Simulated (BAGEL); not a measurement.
# [CH6N3]+ (SMILES NC(N)=[NH2+]) at HF/3-21G (density fitting with qzvpp-jkfit)

Aim: the energy change on altering one bond length of [CH6N3]+ at HF/3-21G (density fitting with qzvpp-jkfit), from 2 runs. 

The results are computed with BAGEL 1.2.2.

1 further run of the same task is left out (set aside as unsound or not needed). Runs told in other sessions of the task aren't counted.

**1. The system as given**

[CH6N3]+: 10 atoms, total charge +1, spin state singlet. SMILES: `NC(N)=[NH2+]`. The coordinates come from a PBE0-D4/def2-TZVP relaxation. This is one conformer, not always the lowest.

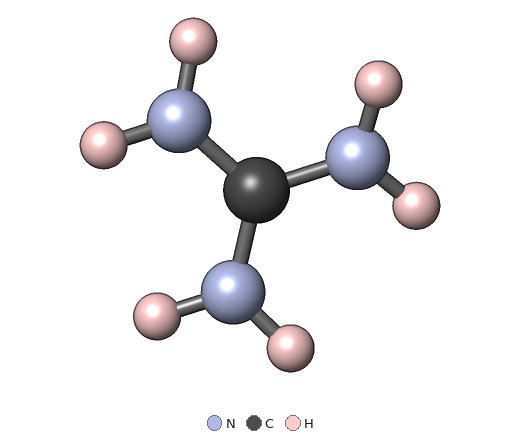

Viewed from a chosen angle; nitrogen light blue, carbon dark grey, hydrogen pink.

**2. A single-point energy at HF/3-21G (density fitting with qzvpp-jkfit)**

File input.json:

```json
{ "bagel": [

{
  "title": "molecule",
  "basis": "3-21g",
  "df_basis": "qzvpp-jkfit",
  "angstrom": true,
  "geometry": [
    { "atom": "N", "xyz": [      -1.113600,       0.512200,      -0.506900 ] },
    { "atom": "C", "xyz": [       0.000000,       0.000000,       0.000000 ] },
    { "atom": "N", "xyz": [       0.511300,      -1.112000,      -0.511300 ] },
    { "atom": "N", "xyz": [       0.602500,       0.600000,       1.018100 ] },
    { "atom": "H", "xyz": [      -1.667900,       0.001700,      -1.172900 ] },
    { "atom": "H", "xyz": [      -1.437300,       1.426200,      -0.240300 ] },
    { "atom": "H", "xyz": [       1.262100,      -1.600600,      -0.054200 ] },
    { "atom": "H", "xyz": [       0.163400,      -1.500200,      -1.371300 ] },
    { "atom": "H", "xyz": [       1.520100,       0.321200,       1.320500 ] },
    { "atom": "H", "xyz": [       0.159600,       1.351600,       1.518300 ] }
  ]
},

{ "title": "hf", "charge": 1 },

{ "title": "print", "file": "orbitals.molden", "orbitals": true }

]}
```

On the command line:

```sh
BAGEL_NUM_THREADS=1 BAGEL input.json > input.out
```

What it wrote:

```text
* using 1 threads per process

  ===============================================================
  ===============================================================

  *** Geometry ***

  { "atom" : "N", "xyz" : [     -2.104399,      0.967918,     -0.957902 ] },
  { "atom" : "C", "xyz" : [      0.000000,      0.000000,      0.000000 ] },
  { "atom" : "N", "xyz" : [      0.966217,     -2.101375,     -0.966217 ] },
  { "atom" : "N", "xyz" : [      1.138560,      1.133836,      1.923930 ] },
  { "atom" : "H", "xyz" : [     -3.151874,      0.003213,     -2.216460 ] },
  { "atom" : "H", "xyz" : [     -2.716103,      2.695127,     -0.454101 ] },
  { "atom" : "H", "xyz" : [      2.385023,     -3.024696,     -0.102423 ] },
  { "atom" : "H", "xyz" : [      0.308781,     -2.834967,     -2.591381 ] },
  { "atom" : "H", "xyz" : [      2.872573,      0.606980,      2.495383 ] },
  { "atom" : "H", "xyz" : [      0.301600,      2.554154,      2.869171 ] },

  Number of auxiliary basis functions:      414

  Since a DF basis is specified, we compute 2- and 3-index integrals:
    o Being stored without compression. Storage requirement is 0.008 GB

  Number of basis functions:       48
  Number of electrons      :       33

    * METHOD: MOLECULE                             0.08

  *** RHF ***

  === Nuclear Repulsion ===
   134.1417001918

      * DIIS with orbital gradients will be used.

  === RHF iteration (3-21g) ===
      0       -203.28870721          0.02557778           0.01
      1       -203.38475768          0.01011879           0.01
      2       -203.39967764          0.00162591           0.01
      3       -203.40025885          0.00015722           0.01
      4       -203.40026730          0.00006108           0.01
      5       -203.40026861          0.00001429           0.01
      6       -203.40026869          0.00000317           0.01
      7       -203.40026869          0.00000028           0.01
      8       -203.40026869          0.00000006           0.01
      9       -203.40026869          0.00000003           0.01
     10       -203.40026869          0.00000000           0.01
    * SCF iteration converged.

    * Permanent dipole moment:
           (    0.000499,     0.000490,    -0.000263) a.u.

    * METHOD: HF                                   0.20

    * METHOD: PRINT                                0.00

  ===============================================================
```

Run time: 0.44 s. Hardware: 1 thread of Intel Xeon 6975P-C (Granite Rapids), shared host; peak memory 0.08 GiB.

**3. The distorted shape at the same level**

File hf.json:

```json
{ "bagel" : [

{
  "title" : "molecule",
  "basis" : "3-21g",
  "df_basis" : "qzvpp-jkfit",
  "angstrom" : true,
  "geometry" : [
    { "atom" : "N", "xyz" : [   -0.892160,    0.136418,   -0.756988 ] },
    { "atom" : "C", "xyz" : [    0.221440,   -0.375782,   -0.250088 ] },
    { "atom" : "N", "xyz" : [    0.732740,   -1.487782,   -0.761388 ] },
    { "atom" : "N", "xyz" : [    0.823940,    0.224218,    0.768012 ] },
    { "atom" : "H", "xyz" : [   -1.446460,   -0.374082,   -1.422988 ] },
    { "atom" : "H", "xyz" : [   -1.215860,    1.050418,   -0.490388 ] },
    { "atom" : "H", "xyz" : [    1.483540,   -1.976382,   -0.304288 ] },
    { "atom" : "H", "xyz" : [    0.384840,   -1.875982,   -1.621388 ] },
    { "atom" : "H", "xyz" : [    1.741540,   -0.054582,    1.070412 ] },
    { "atom" : "H", "xyz" : [    0.159600,    1.351600,    1.518300 ] }
  ]
},
{
  "title" : "hf",
  "charge" : 1
},
{
  "title" : "print",
  "file" : "orbitals.molden",
  "orbitals" : true
}

]}
```

On the command line:

```sh
BAGEL_NUM_THREADS=1 BAGEL hf.json > hf.out
```

What it wrote:

```text
* using 1 threads per process

  ===============================================================
  ===============================================================

  *** Geometry ***

  { "atom" : "N", "xyz" : [     -1.685938,      0.257793,     -1.430500 ] },
  { "atom" : "C", "xyz" : [      0.418461,     -0.710125,     -0.472598 ] },
  { "atom" : "N", "xyz" : [      1.384678,     -2.811501,     -1.438815 ] },
  { "atom" : "N", "xyz" : [      1.557021,      0.423711,      1.451332 ] },
  { "atom" : "H", "xyz" : [     -2.733413,     -0.706913,     -2.689058 ] },
  { "atom" : "H", "xyz" : [     -2.297642,      1.985002,     -0.926699 ] },
  { "atom" : "H", "xyz" : [      2.803484,     -3.734821,     -0.575021 ] },
  { "atom" : "H", "xyz" : [      0.727242,     -3.545092,     -3.063979 ] },
  { "atom" : "H", "xyz" : [      3.291034,     -0.103145,      2.022786 ] },
  { "atom" : "H", "xyz" : [      0.301600,      2.554154,      2.869171 ] },

  Number of auxiliary basis functions:      414

  Since a DF basis is specified, we compute 2- and 3-index integrals:
    o Being stored without compression. Storage requirement is 0.008 GB

  Number of basis functions:       48
  Number of electrons      :       33

    * METHOD: MOLECULE                             0.09

  *** RHF ***

  === Nuclear Repulsion ===
   132.2489782320

      * DIIS with orbital gradients will be used.

  === RHF iteration (3-21g) ===
      0       -203.18197683          0.02611665           0.01
      1       -203.28121915          0.01106261           0.01
      2       -203.29933423          0.00192054           0.01
      3       -203.30014763          0.00055113           0.01
      4       -203.30020766          0.00014846           0.01
      5       -203.30021684          0.00003042           0.01
      6       -203.30021724          0.00001105           0.01
      7       -203.30021729          0.00000409           0.01
      8       -203.30021729          0.00000127           0.01
      9       -203.30021729          0.00000048           0.01
     10       -203.30021729          0.00000017           0.01
     11       -203.30021729          0.00000005           0.01
     12       -203.30021729          0.00000002           0.01
     13       -203.30021729          0.00000000           0.01
    * SCF iteration converged.

    * Permanent dipole moment:
           (    0.086667,    -0.249751,    -0.214860) a.u.

    * METHOD: HF                                   0.25

    * METHOD: PRINT                                0.00

  ===============================================================
```

It took 0.48 s on 1 thread of Intel Xeon 6975P-C (Granite Rapids), shared host; peak memory 0.08 GiB.

**4. Summary of results**

Level: HF/3-21G (density fitting with qzvpp-jkfit).

```
                                                          quantity          value
                                         first shape: total energy  -203.40027 Eh
                                          first shape: HOMO energy      -17.15 eV
                                          first shape: LUMO energy        0.19 eV
                                        first shape: HOMO–LUMO gap       17.33 eV
                                     distorted shape: total energy  -203.30022 Eh
                                      distorted shape: HOMO energy      -16.66 eV
                                      distorted shape: LUMO energy       -2.37 eV
                                    distorted shape: HOMO–LUMO gap       14.29 eV
energy change with the N4–H10 bond stretched from 1.006 to 1.508 Å       2.723 eV
```

With the N4–H10 bond stretched from 1.006 to 1.508 Å the energy rises by 2.72 eV (263 kJ/mol). The first shape isn't relaxed at this level, so the change isn't measured from a minimum.
